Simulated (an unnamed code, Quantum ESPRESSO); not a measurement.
# 1T-HfSSe, 1 layer: the dipole at a withheld member of a series

How the rows were computed: Quantum ESPRESSO 7.5, PBE, GBRV ultrasoft. Cell and atoms are relaxed without a field with a D3(BJ) correction and then held. Sawtooth field with dipole correction, 17 Å of vacuum in the starting cell, Fermi-Dirac smearing of 0.002 Ry; bands along a path at each field. The series steps the field along the normal.

| field along the normal | dipole (e Å) |
| --- | --- |
| 0 V/Å | 0.0010 |
| 0.05 V/Å | 0.0171 |
| 0.1 V/Å | 0.0332 |
| 0.3 V/Å | 0.0976 |
| 0.4 V/Å | 0.1299 |

To predict: What is the dipole at 0.2 V/Å?

**Fit.** The rows at 0.1 V/Å and 0.3 V/Å give a slope of (0.0976 − (0.0332))/(0.3 − (0.1)) = 0.322, so a straight line gives 0.0654 e Å. A parabola through these and the row at 0.05 V/Å gives 0.0654 e Å.

What the calculation gave: 0.0654 e Å. The line misses by 0.0000 and the parabola by 0.0000 e Å. Both misses are under 5 % of the step from the nearer row.

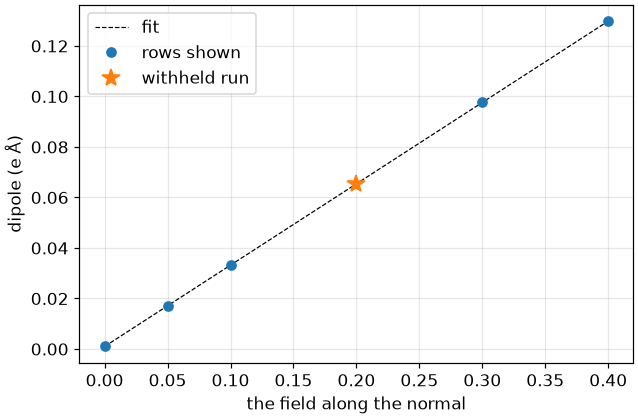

The rows shown, the fit and the withheld run.

Caveats: Ions are held; semilocal gaps are too small; in strong fields empty levels can belong to the vacuum; one stacking. Members without a usable value, or on the other side of zero field or charge, are not listed.

Wall times in the study that this comes from, which may hold more runs than are used here (PBE, HfSeS, 3 atoms), all on 4 MPI ranks of AMD EPYC 7R13 (Zen 3), shared host:

| program | run | k-mesh | cutoff | runs | wall time |
| --- | --- | --- | --- | --- | --- |
| Quantum ESPRESSO's pw.x | SCF | 12×12×1 | 40 Ry | 11 | 36 to 52 s each |
| Quantum ESPRESSO's pp.x | post-processing | – | – | 11 | 1.8 to 2 s each |
| Quantum ESPRESSO's pw.x | bands at fixed density | – | 40 Ry | 11 | 17 to 18 s each |

Each time is that of one step. Some steps read the files of earlier runs, which need not all be listed here.
